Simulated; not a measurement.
**1T-SnS2 bilayer (AB) in a perpendicular field**

Wanted: the out-of-plane response of the 1T-SnS2 bilayer (AB). A positive field points along +c.

Calculated with an electronic-structure code; plane-wave DFT, PBE-D3(BJ), built-in PAW, in the first sound run; inputs show where later runs differ.

## 1. Starting point

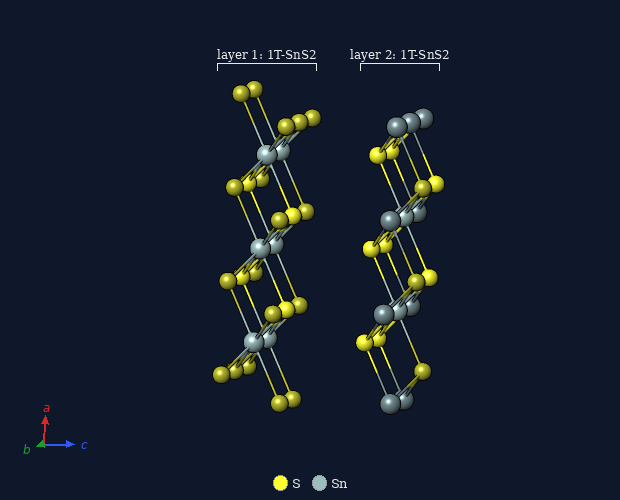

The starting structure, seen from the side, with the c axis across the page (sulfur yellow, tin teal). 2×1×1 cells are drawn. Some periodic images of atoms are drawn too.

The cell holds 6 atoms: 4 S and 2 Sn. Cell: a = 3.700 Å, b = 3.700 Å, c = 44.230 Å, α = 90.0°, β = 90.0°, γ = 120.0°. Regions: layer 1: 1T-SnS2, 3 atoms (2 S and 1 Sn); layer 2: 1T-SnS2, 3 atoms (2 S and 1 Sn). Vacuum lies along c.

## 2. Relaxing the slab

The starting cell is a guess, so the in-plane lattice and the atoms are relaxed first, with the slab cut off from its images along the normal.

input.yaml

```yaml
crystal:
  lattice:
    - [3.7, 0.0, 0.0]
    - [-1.85, 3.204293994, 0.0]
    - [0.0, 0.0, 44.2303336865]
  atoms:
    - { symbol: S, position: [0.6666666667, 0.3333333333, 0.4250476637] }
    - { symbol: Sn, position: [0.0, 0.0, 0.4455671432] }
    - { symbol: S, position: [0.3333333333, 0.6666666667, 0.4660866225] }
    - { symbol: S, position: [0.0, 0.0, 0.5339133775] }
    - { symbol: Sn, position: [0.3333333333, 0.6666666667, 0.5544328568] }
    - { symbol: S, position: [0.6666666667, 0.3333333333, 0.5749523363] }
  periodic: [true, true, false]
kpoints:
  mp_grid: { grid: [12, 12, 1] }
hamiltonian:
  xc: pbe
  dispersion: d3bj
scf:
  occupations: { method: fermi_dirac, width: 0.05 }
  convergence: { dr2_threshold: 1.0e-09 }
relax:
  f_tol: 0.004
  max_steps: 90
  cell: {}
output:
  write_potential: true
  write_density: true
  volumetric_format: npy
```

Run with:

```bash
$ dft run input.yaml --threads 4 --pin off --max-ram 6144MiB --backend cpu --events-out ev --progress --plain --runs-dir out
```

Numbers of over 12 decimals in the logs are rounded to 6 here.

What it wrote:

```text
Warning: relax.cell: scf.convergence.dr2_threshold = 1e-9 eV is looser than the 2.16944839217e-10 eV advised for a relaxation that steers and ends on the stress (1e-10 eV for each atom of the cell: 6, times the square of relax.cell.stress_2d_tol = 0.05 N/m over 16.6 Å (the atoms' height at the walk's start and 5 Å past either face), 3.007e-2 GPa, over a crystal's default 0.05). What an SCF threshold leaves in a stress goes as its square root, and in the free energy as the threshold itself, and one threshold admits the most on a small cell: [figures from the program's tests cut] Set scf.convergence.dr2_threshold to 2.16944839217e-10 eV or tighter. [rest of the remark cut]
Engine: dft, aarch64-unknown-linux-gnu
Pseudopotentials: kind: paw
Pseudopotential: S, paw, valence charge 6, recommended cutoff 420 eV (normal), S.paw
Pseudopotential: Sn, paw, valence charge 14, recommended cutoff 420 eV (normal), Sn.paw
Functional definition: PBE
  parameter kappa = 0.804
  parameter beta = 0.066725
  exchange = pbe_x(kappa = kappa, mu = beta*pi^2/3)
  correlation = pbe_c(beta = beta)
Crystal: 6 atoms, lattice volume = 524.390 Å³
Basis set: ecut = 420 eV, 10287 PW (Γ), exchange–correlation on 50×50×600 points (8 copies of the dense FFT grid, shifted against one another)
Bands: 32, of which v1, the nominal top of the filled ones, is band 26 counted from 1 (25 counted from 0)
Symmetry: 12 space group operations
Space group: P-3m1 (ITA 164), of the structure as read, at distance tolerance 8.1e-5 Å
k-points: 19 of 144
Non-local potential: S, projectors of the file, l = 0: 2, l = 1: 2, l = 2: 2
Non-local potential: Sn, projectors of the file, l = 0: 2, l = 1: 2, l = 2: 2, l = 3: 2
PAW form: soft (Blöchl's): semilocal exchange-correlation on the pseudo side does not see the compensation charge
PAW one-centre angular grid: S, 110 points (default); XC on 64 Gauss nodes
PAW one-centre angular grid: Sn, 590 points (default); XC on 64 Gauss nodes
Initial density: superposition of atomic densities (neutral atoms: chi_scale 0, normalization atom), corrected by the library's trained network
Initial wavefunctions: pseudopotential atomic-orbital guess
Functional: x = pbe(κ = 0.804, μ = 0.219515), c = pbe(β = 0.066725)
SCF iter   1: F=—  HF=-15653.573428 eV  |F-HF|=—  |Δ(HF+E_count)|=         —  Δρ=2.23e-3  dr2=4.03e-2  ethr=1.77e-3  ⟨swp⟩=23.0  Hψ=5966  notcnv=0
preconditioner: auto → Resta (q_TF=auto, 1.856 Å⁻¹)  ε∞=1.5  [insulator: Δε(μ)=1.526 eV  Ē_g=16.525 eV  σ=0.050 eV  W_gap=1.00  n_scr=26 (ndim 8)  ℏωp=11.7 eV  f_vac=0.762  D(μ)=0.00/eV (n_scr^D=0)  ε∞_Penn≈1.5  vacuum switching on, ρ_ref=2.0e-2 e/Å³]
SCF iter   2: F=—  HF=-15653.559867 eV  |F-HF|=—  |Δ(HF+E_count)|=   1.36e-2  Δρ=8.06e-4  dr2=8.72e-3  ethr=7.75e-5  ⟨swp⟩=3.5  Hψ=1686  notcnv=0  defer=32
SCF iter   3: F=—  HF=-15653.559419 eV  |F-HF|=—  |Δ(HF+E_count)|=   4.47e-4  Δρ=4.98e-4  dr2=5.91e-3  ethr=1.68e-5  ⟨swp⟩=4.0  Hψ=1443  notcnv=0  defer=32
SCF iter   4: F=—  HF=-15653.558804 eV  |F-HF|=—  |Δ(HF+E_count)|=   6.15e-4  Δρ=2.24e-4  dr2=2.08e-4  ethr=1.14e-5  ⟨swp⟩=3.2  Hψ=1003  notcnv=0  defer=32
SCF iter   5: F=—  HF=-15653.559116 eV  |F-HF|=—  |Δ(HF+E_count)|=   3.12e-4  Δρ=4.98e-5  dr2=1.14e-5  ethr=4.00e-7  ⟨swp⟩=3.7  Hψ=1533  notcnv=0  defer=32
SCF iter   6: F=—  HF=-15653.559095 eV  |F-HF|=—  |Δ(HF+E_count)|=   2.09e-5  Δρ=1.31e-5  dr2=8.23e-7  ethr=2.20e-8  ⟨swp⟩=2.9  Hψ=1294  notcnv=0  defer=32
SCF iter   7: F=—  HF=-15653.559073 eV  |F-HF|=—  |Δ(HF+E_count)|=   2.22e-5  Δρ=3.55e-6  dr2=7.04e-8  ethr=1.58e-9  ⟨swp⟩=3.6  Hψ=1431  notcnv=0  defer=32
SCF iter   8: F=—  HF=-15653.559073 eV  |F-HF|=—  |Δ(HF+E_count)|=   8.83e-8  Δρ=9.16e-7  dr2=4.97e-9  ethr=1.35e-10  ⟨swp⟩=3.3  Hψ=1251  notcnv=0  defer=32
SCF iter   9: F=-15653.559073 eV  HF=-15653.559073 eV  |F-HF|=2.04e-9  |Δ(HF+E_count)|=   1.50e-8  Δρ=2.41e-7  dr2=3.19e-10  ethr=1.92e-12  ⟨swp⟩=13.7  Hψ=5759  notcnv=0
SCF 1 converged in 9 iterations: F = -15653.559073 eV  dr2 = 3.19e-10
  greatest PAW one-centre occupation: 0.994 electrons in one spin orbital (limit 2), on the Sn atom at site 4 (counted from 0), in its partial waves of l = 2
relax step   1: F+E_penalty+E_count = -15653.55907284 eV  Δ(F+E_penalty+E_count) = +0.000e0 eV  max|allowed force component| = 6.114e0 eV/Å  Δτ_max = 0.0000 Å  P = +49.249 N/m  Ω = 524.390 Å³  fix = [c, alpha, beta]  reactions: c +0.000 N/m  (9 SCF iters, accepted)
Crystal: 6 atoms, lattice volume = 542.788 Å³
Basis set: ecut = 420 eV, 10659 PW (Γ), exchange–correlation on 50×50×600 points (8 copies of the dense FFT grid, shifted against one another)
Initial density: handed on by an earlier stage of this run
Initial wavefunctions: those handed on with the density
iter 1 solved again at ethr=6.32e-4 eV; its pass at ethr=3.10e-3 eV (dr2=3.28e-1 eV) is discarded
SCF iter   1: F=—  HF=-15658.104538 eV  |F-HF|=—  |Δ(HF+E_count)|=         —  Δρ=6.25e-3  dr2=3.26e-1  ethr=6.32e-4  ⟨swp⟩=2.2  Hψ=5217  notcnv=0  defer=1
preconditioner: auto → Resta (q_TF=auto, 1.846 Å⁻¹)  ε∞=1.5  [insulator: Δε(μ)=1.308 eV  Ē_g=15.971 eV  σ=0.050 eV  W_gap=1.00  n_scr=24 (ndim 8)  ℏωp=11.5 eV  f_vac=0.757  D(μ)=0.00/eV (n_scr^D=0)  ε∞_Penn≈1.5  vacuum switching on, ρ_ref=1.9e-2 e/Å³]
SCF iter   2: F=—  HF=-15658.025831 eV  |F-HF|=—  |Δ(HF+E_count)|=   7.87e-2  Δρ=2.73e-3  dr2=2.89e-2  ethr=6.27e-4  ⟨swp⟩=4.4  Hψ=1233  notcnv=0  defer=1
SCF iter   3: F=—  HF=-15658.026677 eV  |F-HF|=—  |Δ(HF+E_count)|=   8.46e-4  Δρ=1.50e-3  dr2=2.10e-2  ethr=5.57e-5  ⟨swp⟩=4.3  Hψ=1357  notcnv=0  defer=7
SCF iter   4: F=—  HF=-15658.024987 eV  |F-HF|=—  |Δ(HF+E_count)|=   1.69e-3  Δρ=8.53e-4  dr2=6.18e-3  ethr=4.03e-5  ⟨swp⟩=3.4  Hψ=1003  notcnv=0  defer=8
SCF iter   5: F=—  HF=-15658.024471 eV  |F-HF|=—  |Δ(HF+E_count)|=   5.16e-4  Δρ=3.04e-4  dr2=7.21e-4  ethr=1.19e-5  ⟨swp⟩=2.4  Hψ=792  notcnv=0  defer=9
SCF iter   6: F=—  HF=-15658.024445 eV  |F-HF|=—  |Δ(HF+E_count)|=   2.63e-5  Δρ=6.06e-5  dr2=2.27e-5  ethr=1.39e-6  ⟨swp⟩=3.2  Hψ=1052  notcnv=0  defer=8
SCF iter   7: F=—  HF=-15658.024509 eV  |F-HF|=—  |Δ(HF+E_count)|=   6.42e-5  Δρ=1.13e-5  dr2=6.83e-7  ethr=4.37e-8  ⟨swp⟩=3.3  Hψ=1305  notcnv=0  defer=8
SCF iter   8: F=—  HF=-15658.024485 eV  |F-HF|=—  |Δ(HF+E_count)|=   2.42e-5  Δρ=2.34e-6  dr2=2.74e-8  ethr=1.31e-9  ⟨swp⟩=3.5  Hψ=1372  notcnv=0  defer=8
SCF iter   9: F=—  HF=-15658.024485 eV  |F-HF|=—  |Δ(HF+E_count)|=  4.26e-10  Δρ=8.43e-7  dr2=4.23e-9  ethr=5.27e-11  ⟨swp⟩=3.5  Hψ=1506  notcnv=0  defer=8
[...]
relax step   3: F+E_penalty+E_count = -15659.66456016 eV  Δ(F+E_penalty+E_count) = -1.640e0 eV  max|allowed force component| = 1.709e0 eV/Å  Δτ_max = 0.1945 Å  P = +5.067 N/m  Ω = 543.088 Å³  energy of the carried Pulay correction = -2.901e-3 eV  fix = [c, alpha, beta]  reactions: c +0.000 N/m  (10 SCF iters, accepted)
[... from here on, the SCF cycles and remarks between the steps are left out ...]
relax step   4: F+E_penalty+E_count = -15660.18345453 eV  Δ(F+E_penalty+E_count) = -5.189e-1 eV  max|allowed force component| = 6.479e-1 eV/Å  Δτ_max = 0.1944 Å  P = +0.120 N/m  Ω = 539.290 Å³  energy of the carried Pulay correction = -2.320e-3 eV  fix = [c, alpha, beta]  reactions: c +0.000 N/m  (9 SCF iters, accepted)
relax step   5: F+E_penalty+E_count = -15660.41560447 eV  Δ(F+E_penalty+E_count) = -2.321e-1 eV  max|allowed force component| = 2.936e-1 eV/Å  Δτ_max = 0.2000 Å  P = -1.058 N/m  Ω = 532.338 Å³  energy of the carried Pulay correction = -1.246e-3 eV  fix = [c, alpha, beta]  reactions: c -0.000 N/m  (10 SCF iters, accepted)
relax step   6: F+E_penalty+E_count = -15660.51405450 eV  Δ(F+E_penalty+E_count) = -9.845e-2 eV  max|allowed force component| = 2.237e-1 eV/Å  Δτ_max = 0.2000 Å  P = -0.595 N/m  Ω = 518.801 Å³  energy of the carried Pulay correction = +8.873e-4 eV  fix = [c, alpha, beta]  reactions: c -0.000 N/m  (9 SCF iters, accepted)
relax step   7: F+E_penalty+E_count = -15660.53585804 eV  Δ(F+E_penalty+E_count) = -2.180e-2 eV  max|allowed force component| = 1.470e-1 eV/Å  Δτ_max = 0.1759 Å  P = -0.068 N/m  Ω = 517.697 Å³  energy of the carried Pulay correction = +1.064e-3 eV  fix = [c, alpha, beta]  reactions: c -0.000 N/m  (10 SCF iters, accepted)
relax step   8: F+E_penalty+E_count = -15660.53972626 eV  Δ(F+E_penalty+E_count) = -3.868e-3 eV  max|allowed force component| = 6.806e-3 eV/Å  Δτ_max = 0.0184 Å  P = +0.061 N/m  Ω = 514.807 Å³  energy of the carried Pulay correction = +1.527e-3 eV  fix = [c, alpha, beta]  reactions: c +0.000 N/m  (9 SCF iters, accepted)
relax step   9: F+E_penalty+E_count = -15660.53968970 eV  Δ(F+E_penalty+E_count) = +3.656e-5 eV  max|allowed force component| = 8.775e-4 eV/Å  Δτ_max = 0.0018 Å  P = -0.004 N/m  Ω = 515.149 Å³  energy of the carried Pulay correction = +1.472e-3 eV  fix = [c, alpha, beta]  reactions: c -0.000 N/m  (8 SCF iters, accepted)
relax step  10: F+E_penalty+E_count = -15660.53907187 eV  Δ(F+E_penalty+E_count) = +6.178e-4 eV  max|allowed force component| = 6.817e-4 eV/Å  Δτ_max = 0.0000 Å  P = -0.070 N/m  Ω = 515.149 Å³  fix = [c, alpha, beta]  reactions: c -0.000 N/m  stress off target by 7.04e-2 N/m on what of the cell is left free  SCF on the basis re-selected at this cell (its energy is not comparable with the rows above)  (6 SCF iters)
relax step  11: F+E_penalty+E_count = -15660.53911744 eV  Δ(F+E_penalty+E_count) = -4.557e-5 eV  max|allowed force component| = 2.587e-4 eV/Å  Δτ_max = 0.0005 Å  P = -0.003 N/m  Ω = 514.773 Å³  energy of the carried Pulay correction = +2.615e-5 eV  fix = [c, alpha, beta]  reactions: c -0.000 N/m  (6 SCF iters, accepted)
iter 1 solved again at ethr=3.24e-7 eV; its pass at ethr=3.10e-3 eV (dr2=1.69e-4 eV) is discarded
SCF iter   1: F=—  HF=-15660.539046 eV  |F-HF|=—  |Δ(HF+E_count)|=         —  Δρ=1.09e-6  dr2=3.98e-9  ethr=3.24e-7  ⟨swp⟩=5.4  Hψ=7402  notcnv=0
eigensolver tolerance schedule: the retry pair's looser diagonalisation over-reported the residual by 42402.20 of it (diagonalisation noise at an unbounded share of the residual, at the tolerance the schedule requests for it); recorded, not acted on — ethr = c·dr2/N_el stays at c = 1.0e-1
SCF iter   2: F=—  HF=-15660.539096 eV  |F-HF|=—  |Δ(HF+E_count)|=   4.97e-5  Δρ=8.03e-7  dr2=4.59e-9  ethr=7.65e-12  ⟨swp⟩=6.8  Hψ=2889  notcnv=0
SCF iter   3: F=—  HF=-15660.539096 eV  |F-HF|=—  |Δ(HF+E_count)|=  9.86e-10  Δρ=5.14e-7  dr2=1.18e-9  ethr=7.65e-12  ⟨swp⟩=1.9  Hψ=752  notcnv=0
SCF iter   4: F=-15660.539096 eV  HF=-15660.539096 eV  |F-HF|=5.20e-10  |Δ(HF+E_count)|=  1.31e-10  Δρ=3.79e-7  dr2=7.75e-10  ethr=1.92e-12  ⟨swp⟩=16.5  Hψ=5178  notcnv=0
SCF 12 converged in 4 iterations: F = -15660.539096 eV  dr2 = 7.75e-10
relax step  12: F+E_penalty+E_count = -15660.53909590 eV  Δ(F+E_penalty+E_count) = +2.154e-5 eV  max|allowed force component| = 2.731e-4 eV/Å  Δτ_max = 0.0000 Å  P = -0.002 N/m  Ω = 514.773 Å³  fix = [c, alpha, beta]  reactions: c -0.000 N/m  stress off target by 2.44e-3 N/m on what of the cell is left free  SCF on the basis re-selected at this cell (its energy is not comparable with the rows above)  (4 SCF iters)
basis re-selected at this cell: Δ(F+E_penalty+E_count) = +2.154e-5 eV, ΔP = +0.000 N/m vs the last step (what re-selecting the basis moved, of the pressure what is left beyond the Pulay correction that the steps carried, after the strain that the cell walked since its last selection, with what the two solves' SCF thresholds leave and, on support functions, any second-order correction that the steps lacked; it is no m [...]
SCF converged after 4 iterations
Free energy (F): -15660.539096 eV
Harris-Foulkes:  -15660.539096 eV  (|F-HF|=5.20e-10)
Internal energy: -15660.539096 eV  (E = F + TS)
E sigma→0 (E₀):  -15660.539096 eV
Entropy (-TS):   -0.000000 eV (-0.000 meV/atom)
Fermi energy:    -6.022101 eV
--- Per-component energies (eV) ---
  E_band       = -918.640437
  E_kinetic    = 800.513643
  E_local      = -158554.370766  (includes V_loc(G=0)·N_el)
  E_nonlocal   = 53.958020
  E_hartree    = 79034.142829
  E_xc         = -1149.073894
  E_vxc        = -537.020915  (∫ρ·V_xc dr)
  E_paw        = -10686.549405  (= ΣΔE_a)
  E_vpaw       = -750.002977  (= ΣTr[D̂ρ^β])
  E_aug_tail   = 0.000006  (compensation charges beyond the density's cutoff)
  E_ewald      = 74842.486144
  E_disp       = -1.645673  (pairwise vdW)
  E_smearing   = -0.000000  (= −TS)
  E_closure    = 0.000000  (closes the sum)
  Σ components = -15660.539096   (vs F -15660.539096, Δ=0.00e0)
--- Forces (eV/Å), atoms counted from 1 ---
  atom   1  S      0.00000000    -0.00000000    -0.00012489
  atom   2  Sn     0.00000000    -0.00000000    -0.00007551
  atom   3  S      0.00000000     0.00000000     0.00027308
  atom   4  S      0.00000000    -0.00000000    -0.00027308
  atom   5  Sn     0.00000000     0.00000000     0.00007551
  atom   6  S      0.00000000     0.00000000     0.00012489
  max |Σ_I F_I| component: 3.70e-17 eV/Å
--- 2D stress c σ (N/m, compression-positive) ---
       -0.002441      -0.000000      -0.000000
       -0.000000      -0.002441      -0.000000
       -0.000000      -0.000000      -0.000000
  P = ½ c Tr σ = -0.0024 N/m
--- Band table (eV; the first three rows and the last of 19) ---
  k-point 0: bands = [... 22 lower, -6.9096, -6.9096, -6.8515, -6.8515, -4.5423, -3.9209, -2.9759, -2.8839, ... 2 higher]
  k-point 1: bands = [... 22 lower, -7.1754, -7.0181, -6.8498, -6.7753, -4.1842, -3.7598, -2.5824, -2.4814, ... 2 higher]
  k-point 2: bands = [... 22 lower, -7.7118, -7.0063, -6.8460, -6.7443, -3.8599, -3.7820, -2.1800, -1.9122, ... 2 higher]
  k-point 18: bands = [... 22 lower, -7.5494, -7.4707, -7.4707, -7.3162, -4.0806, -4.0806, -1.1020, -0.6718, ... 2 higher]
  the weakly bound empty levels are not read free of the cell's end (no_gap_told)
--- Relaxed structure (10 steps of the walk, 10 accepted, 2 SCFs on fresh bases) ---
  F+E_penalty+E_count = -15660.53909590 eV   max|allowed force component| = 2.731e-4 eV/Å   (the final SCF, on the basis selected at the relaxed cell)
  cell:  # Å, volume = 514.7728 Å³
    - [3.665915, 0.0, 0]
    - [-1.832957, 3.174775, 0]
    - [0, 0, 44.2303336865]
  atoms:
    - { symbol: S, position: [0.666667, 0.333333, 0.399340] }
    - { symbol: Sn, position: [-1.1250764783446063e-17, 0, 0.432851] }
    - { symbol: S, position: [0.333333, 0.666667, 0.466301] }
    - { symbol: S, position: [-1.8936597007290595e-19, 0, 0.533699] }
    - { symbol: Sn, position: [0.333333, 0.666667, 0.567149] }
    - { symbol: S, position: [0.666667, 0.333333, 0.600660] }
```

Run time: 86 s. Hardware: 4 threads of Arm Neoverse V1, shared host; peak memory 0.98 GiB; 5.6 min of CPU time.

The steps of the relaxation:

```tsv
step	energy less that of the first step (eV)	largest force component (eV/Å)	volume (Å³)
1	0.0000	6.1144	524.39
2	-4.4654	3.4328	542.79
3	-6.1055	1.7093	543.09
4	-6.6244	0.6479	539.29
5	-6.8565	0.2936	532.34
6	-6.9550	0.2237	518.80
7	-6.9768	0.1470	517.70
8	-6.9807	0.0068	514.81
9	-6.9806	0.0009	515.15
10*	-6.9800	0.0007	515.15
11	-6.9800	0.0003	514.77
12*	-6.9800	0.0003	514.77
```

Relaxation steps marked * repeat the geometry before them on a plane-wave basis chosen anew for their cell, so energy and pressure can jump there.

The run keeps the 12 symmetry operations that it works with, so distortions that break them were not tested.

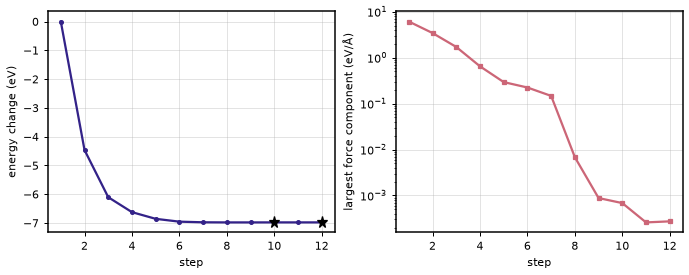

Energy and largest force along the relaxation. Stars mark steps on a basis chosen anew.

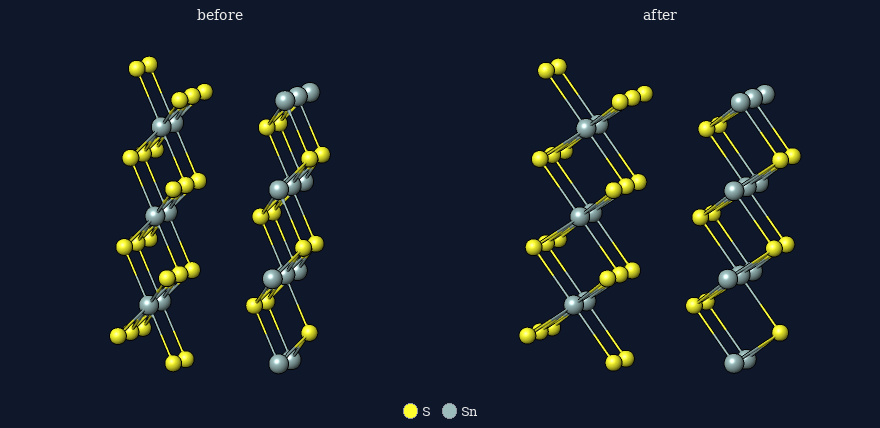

The structure before and after the relaxation, drawn at the same scale.

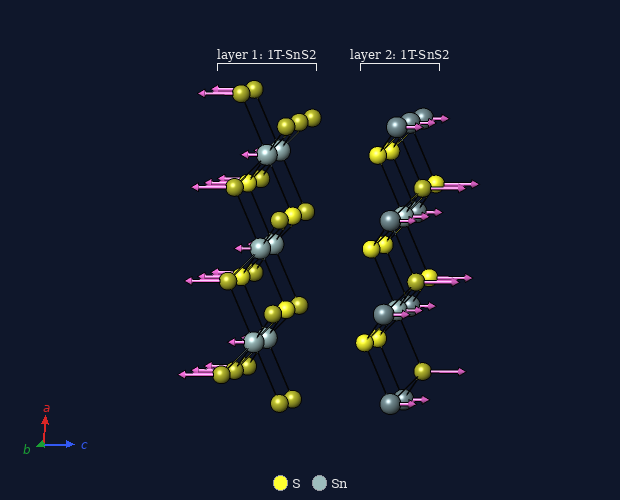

Displacements in the relaxation, exaggerated, measured against the changing cell; the longest in the cell stands for 1.14 Å. 2×1×1 cells are drawn. Some periodic images of atoms are drawn too.

```tsv
cell as run	before	after	change
a (Å)	3.700	3.666	-0.9 %
b (Å)	3.700	3.666	-0.9 %
```

The atoms that moved most (Å, along periodic axes as changes of fractional coordinates times the final cell, across vacuum about the mean position):

```tsv
atom	dx	dy	dz	length
S6	0.000	0.000	1.137	1.137
S1	0.000	0.000	-1.137	1.137
Sn2	0.000	0.000	-0.562	0.562
Sn5	0.000	0.000	0.562	0.562
S4	0.000	0.000	-0.009	0.009
S3	0.000	0.000	0.009	0.009
```

Final coordinates:

```cif
data_structure
_symmetry_space_group_name_H-M 'P 1'
_symmetry_Int_Tables_number 1
_cell_length_a 3.6659
_cell_length_b 3.6659
_cell_length_c 44.2303
_cell_angle_alpha 90.000
_cell_angle_beta 90.000
_cell_angle_gamma 120.000
_cell_volume 514.77
loop_
_atom_site_label
_atom_site_type_symbol
_atom_site_fract_x
_atom_site_fract_y
_atom_site_fract_z
_atom_site_occupancy
S1 S 0.66667 0.33333 0.39934 1
Sn2 Sn 0.00000 0.00000 0.43285 1
S3 S 0.33333 0.66667 0.46630 1
S4 S 0.00000 0.00000 0.53370 1
Sn5 Sn 0.33333 0.66667 0.56715 1
S6 S 0.66667 0.33333 0.60066 1
```

The lattice constant a goes from 3.700 to 3.666 Å.

(Continued in part 2 of 4.)

[Logs are printed without paths, hosts, clocks, repeated set-up lines and the standing remarks that a program may print on its own settings, such as how far it seeks lower states.]

[Hosts, paths, dates, database ids (printed as entryN), source tags and the programs' standing remarks are cut or masked in the printed files.]

[Maps of the electrostatic potential energy from the program leave out the sawtooth potential of an applied field or a dipole correction, so their vacuum need not be flat; planar profiles and work functions include it.]
